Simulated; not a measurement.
## Single-point calculation, with input and output: SiCl2O

SiCl2O, computed with PBE/def2-SVP, RKS.

The geometry was optimised with PBE0/def2-SVP.

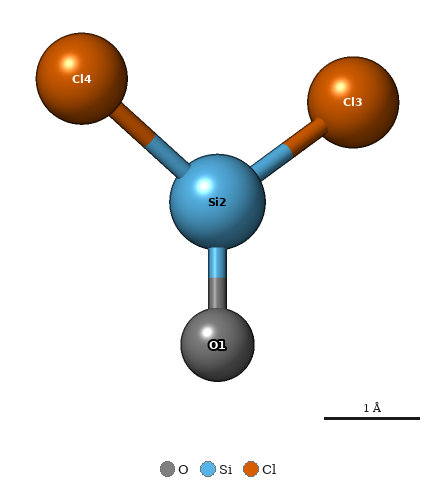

**Figure 1.** The structure as given in the input (ball-and-stick view, seen at a tilt; atoms are numbered from 1 in the order of the input).

### Input
```yaml
crystal:
  periodic: [false, false, false]
  atoms:
    - symbol: O
      position_ang: [0.711383, -0.973757, 1.288549]
    - symbol: Si
      position_ang: [0.435427, -0.323755, -0.058512]
    - symbol: Cl
      position_ang: [-0.680840, -1.109721, -1.550850]
    - symbol: Cl
      position_ang: [1.120430, 1.478033, -0.671187]
basis:
  gaussian:
    orbitals: def2-SVP
total_charge: 0
hamiltonian:
  xc: pbe
```

Run on 1 thread of Arm Neoverse V1, 24 GiB of memory available, shared host.

Launched with:
```bash
dft run run.yaml --threads 1 --pin off --max-ram 3480MiB --events-out events.jsonl --progress --plain --runs-dir runs
```

### What the program printed
```
Functional definition: PBE
  name "PBE"
  parameter kappa = 0.804
  parameter beta = 0.06672455060314922
  exchange = pbe_x(kappa = kappa, mu = beta*pi^2/3)
  correlation = pbe_c(beta = beta)
729 factors; their error is unknown
mean field evaluation 1: about -34934.9946 eV, gradient 6.7e1 eV
mean field evaluation 2: about -34770.8832 eV, gradient 2.1e2 eV
mean field evaluation 4: about -34943.6664 eV, gradient 1.4e1 eV
mean field evaluation 8: about -34944.1569 eV, gradient 2.6e-1 eV
mean field evaluation 16: about -34944.1013 eV, gradient 2.6e-5 eV
mean field -34944.10127512 eV, -1284.1720358980 hartree, gradient 2.6e-5 eV, S^2 0.000000; 0 other end points of the search recorded, 0 dependent functions left out
reference -34944.10129906 eV, -1284.1720367777 hartree; 28, 28 occupied and 40, 40 virtual orbitals, 729 factors
Total energy: -34944.10129906 eV, -1284.1720367777 hartree
```

### Summary

- outcome: converged
- total energy: −1284.172037 hartree
- basis functions: 68
- SCF solution under orbital rotations: stable
- wall time: 1.3 s
- peak memory: 0.093 GiB
